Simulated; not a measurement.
# Calculations on BSiH4Cl

**1. Relaxation**

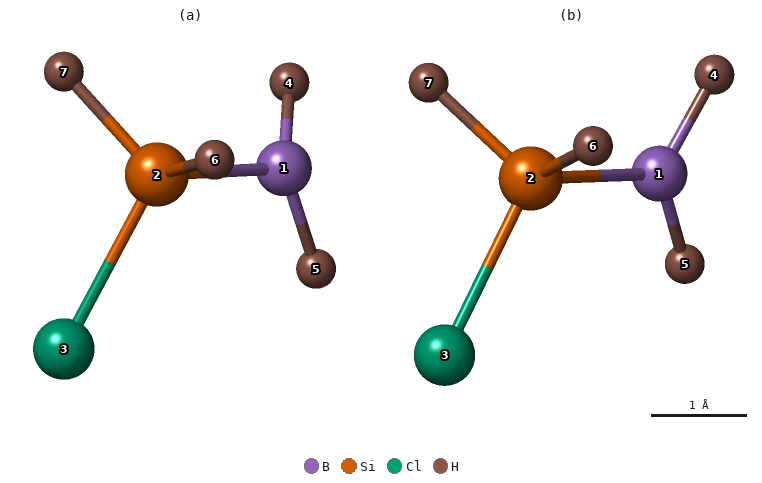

The structure of BSiH₄Cl before (left) and after (right) a relaxation, at one scale.

The picture is a ball-and-stick view, seen from a free direction.

The run was meant to prepare an end point of a later path (torsion) calculation, from a guessed geometry; whether the relaxed structure still is that end point isn't judged here.

Computed with RKS PBE0-D4/def2-SVP. (no spin polarisation; force threshold 0.015 eV/Å; at most 40 steps)

Q: Describe what moved and what it gained.

A: The atom that moves furthest after the best rigid fit is H4 (0.56 Å). By element the largest moves are H 0.56 Å, Cl 0.29 Å, B 0.19 Å, Si 0.09 Å. Among the contacts that change: B1–Si2 1.886 → 2.008 Å, B1–H4 1.137 → 1.210 Å, B1–H5 1.237 → 1.206 Å, Si2–H6 1.469 → 1.496 Å. Among the angles between lasting bonds that change: Si2–B1–H5 118.3° → 123.6°, H4–B1–H5 113.5° → 118.4°, B1–Si2–Cl3 109.4° → 113.1°. The energy falls by 0.485 eV in 12 accepted moves (14 points after the start). The largest force component goes from 2.4 to 0.0069 eV/Å. The line search rejected the trial steps at points 4, 7 of the run, counted from 0.

**2. Relaxation**

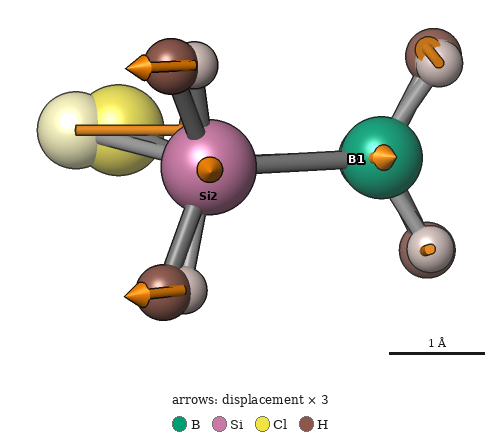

A relaxation of BSiH4Cl. The starting structure is drawn faded, the final one solid; orange arrows show the displacements, 3 times their true length. The two geometries are superimposed by the best rigid fit.

Style: ball-and-stick. Shown face on.

The run was meant to prepare an end point of a later path (torsion) calculation, from a guessed geometry; whether the relaxed structure still is that end point isn't judged here.

The calculation used RKS PBE0-D4/def2-SVP. Set-up: no spin polarisation; force threshold 0.015 eV/Å; at most 40 steps.

> What did the optimiser do to the structure, and how much energy did it gain?

The Cl atom moves most after the best rigid fit: 0.46 Å. By element the largest moves are Cl 0.46 Å, H 0.31 Å, Si 0.23 Å, B 0.15 Å. Among the contacts that change: B–Si 1.886 → 1.998 Å, B–H 1.137 → 1.207 Å, B–H 1.237 → 1.207 Å, H–Si 1.469 → 1.492 Å. Among the angles between lasting bonds that change: B–Si–Cl 109.4° → 92.3°, B–Si–H 109.2° → 118.4°, B–Si–H 110.0° → 118.4°. Over 9 geometry steps the energy falls by 11.9 kcal/mol. The largest force component goes from 2.3 to 0.0077 eV/Å.

**3. Path**

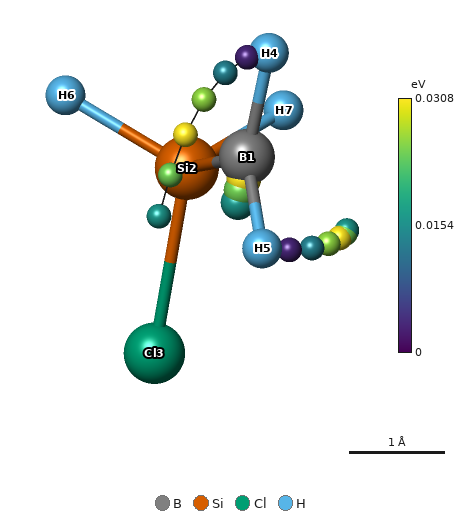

A search for the minimum-energy path of BSiH4Cl by the nudged elastic band. Images are numbered from 0 (start) to 6 (end). The start is drawn whole; smaller spheres mark the moving atoms (B, H) in the later images, joined by lines and coloured by the energy of the image relative to the start. Style: ball-and-stick. Shown from a free direction.

Theory: RKS PBE0-D4/def2-SVP.

Input file:
```yaml
crystal:
  periodic: [false, false, false]
  atoms:
    - { symbol: B, position_ang: [-1.019145, 0.004074, -0.691013] }
    - { symbol: Si, position_ang: [0.628991, -0.108235, 0.450409] }
    - { symbol: Cl, position_ang: [1.79241, 1.614507, 0.377698] }
    - { symbol: H, position_ang: [-1.75775, -0.953629, -0.719148] }
    - { symbol: H, position_ang: [-1.31062, 0.972827, -1.348129] }
    - { symbol: H, position_ang: [0.246059, -0.342528, 1.877706] }
    - { symbol: H, position_ang: [1.481356, -1.255116, 0.006677] }
basis:
  gaussian: { orbitals: def2-SVP }
hamiltonian:
  xc: pbe0
  dispersion: d4
neb:
  order_check: false
  images: 5
  f_tol: 0.05
  max_iterations: 60
  initial_path: idpp
  final_atoms:
    - { symbol: B, position_ang: [-0.98343537, 0.01059841, -0.6751606] }
    - { symbol: Si, position_ang: [0.63135961, -0.32345504, 0.45308819] }
    - { symbol: Cl, position_ang: [1.1199214, 1.7198286, 0.50971145] }
    - { symbol: H, position_ang: [-2.03376592, 0.30783691, -0.16041562] }
    - { symbol: H, position_ang: [-0.88070323, 0.0833699, -1.87543972] }
    - { symbol: H, position_ang: [0.43226874, -0.80009169, 1.85234168] }
    - { symbol: H, position_ang: [1.77565576, -1.06618709, -0.14992538] }
```

Command:
```bash
dft run input.yaml --threads 1 --pin off --max-ram 2048MiB --backend cpu --events-out ev --progress --plain --runs-dir out
```

Describe the path and its energy.

Answer. The motion is a rotation about the B1–Si2 bond by about 90°. No bond forms or breaks between the ends. Among the angles between lasting bonds that change up to the highest image: B1–Si2–Cl3 113.1° → 103.2°, B1–Si2–H6 109.9° → 116.3°. The energy climbs by 0.031 eV to image 4 and then falls by 0.015 eV, so the end point sits at +0.016 eV. The band converged in 5 iterations, with a climbing image at the top. At the top, the vibrational analysis gives one imaginary mode (113i cm⁻¹), as a transition state must have.

Wall times: PBE0-D4/def2-SVP relaxation (2 runs, 7 atoms), 13 to 18 s each; PBE0-D4/def2-SVP vibrational analysis, 31 s; PBE0-D4/def2-SVP path search (7 atoms), 33 s. They ran on one thread of Intel Xeon 6975P-C (Granite Rapids). The times give a sense of scale, and aren't a controlled comparison. The hosts were shared with other jobs. The program was a development build.
